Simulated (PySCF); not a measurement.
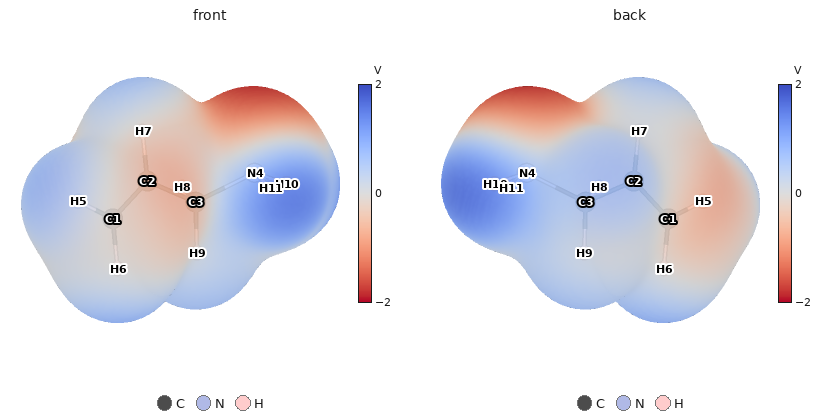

C3H7N (SMILES C=CCN). The electrostatic potential painted on the density surface at 0.002 e/bohr³, seen from the front and from behind; red is negative and blue positive.

Geometry: PBE0-D3(BJ)/def2-TZVP.

Computed with PBE0/pcSseg-2, SCF density, gas phase, non-relativistic in PySCF 2.14.0.

```yaml
atoms:
  - { symbol: C, position_ang: [1.7107, 0.1281, -0.6958] }
  - { symbol: C, position_ang: [0.7613, 0.2207, 0.2241] }
  - { symbol: C, position_ang: [-0.5400, -0.5079, 0.1728] }
  - { symbol: N, position_ang: [-1.6462, 0.4324, 0.2976] }
  - { symbol: H, position_ang: [2.6420, 0.6757, -0.6109] }
  - { symbol: H, position_ang: [1.5910, -0.5075, -1.5683] }
  - { symbol: H, position_ang: [0.8933, 0.8746, 1.0831] }
  - { symbol: H, position_ang: [-0.5957, -1.1920, 1.0277] }
  - { symbol: H, position_ang: [-0.5697, -1.1289, -0.7353] }
  - { symbol: H, position_ang: [-2.5294, -0.0588, 0.3450] }
  - { symbol: H, position_ang: [-1.6809, 1.0373, -0.5139] }
```

> Which sites attract a positive test charge, and which a negative one?

A positive charge is drawn to the negative regions and a negative charge to the positive ones. The most negative region (about −1.7 V) lies over N4, the most positive (about +1.6 V) over H10. N4 is a likely acceptor of a hydrogen bond.

> How polar is the molecule by this calculation?

Its dipole moment is 1.28 D.

Timing: the PBE0/pcSseg-2 NMR shielding run behind this (11 atoms in its input) took 41 s (wall time) on one thread of Arm Neoverse N1, with a peak memory of 0.79 GiB. The host was shared with other jobs.
